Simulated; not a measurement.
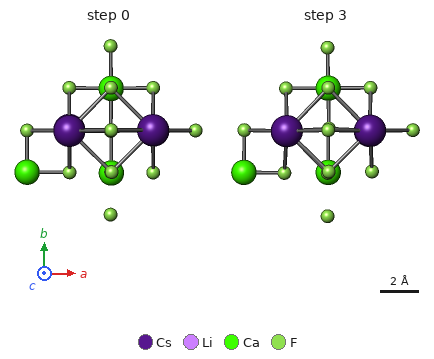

The structure of a defect cell of composition Cs8LiCa6F24 before (left) and after (right) a relaxation, at one scale.

Style: ball-and-stick. Shown: the atoms within 5.0 Å of the atom that moves most (axes of the cell of the calculation), along the c axis.

Computed with an electronic-structure code, DFT, PBEsol, PAW, plane waves. Set-up: plane-wave cutoff 420 eV; k-point mesh 1 × 1 × 1; mesh shifted by (0.25, 0.25, 0.25); collinear spin; atoms relaxed in a fixed cell; force threshold 0.03 eV/Å; at most 80 steps.

> Describe what moved and what it gained.

The largest move is that of an F atom, 0.15 Å along [1 2 1]. By element the largest moves are F 0.15 Å, Cs 0.10 Å, Ca 0.05 Å, Li 0.03 Å. The cell stays as it was. Some distances before and after: Ca–F 2.270 → 2.159 Å, Cs–F 3.188 → 3.107 Å, Cs–F 3.178 → 3.120 Å, Ca–F 2.206 → 2.158 Å. Among the angles between lasting bonds that change: Cs–F–Ca 88.9° → 93.4°, Cs–F–Cs 178.7° → 174.9°, Cs–F–Ca 89.2° → 92.3°. Over 3 geometry steps the energy falls by 0.259 eV per cell of the calculation. Largest force component: 0.54 eV/Å at the start, 0.014 eV/Å at the end. The program noted that the starting moments weren't kept.

Time and hardware: the PBEsol relaxation behind this (39 atoms in its input) took 6.3 s on one NVIDIA GB200 GPU, with 8 threads of Arm Neoverse V2. The command was `dft run in.yaml --threads 8 --pin off --max-ram 118750MiB --runs-dir r --events-out ev --progress --plain --backend cuda --devices 0, --max-vram 170GiB`. The host was shared with other jobs. The program was a development build.
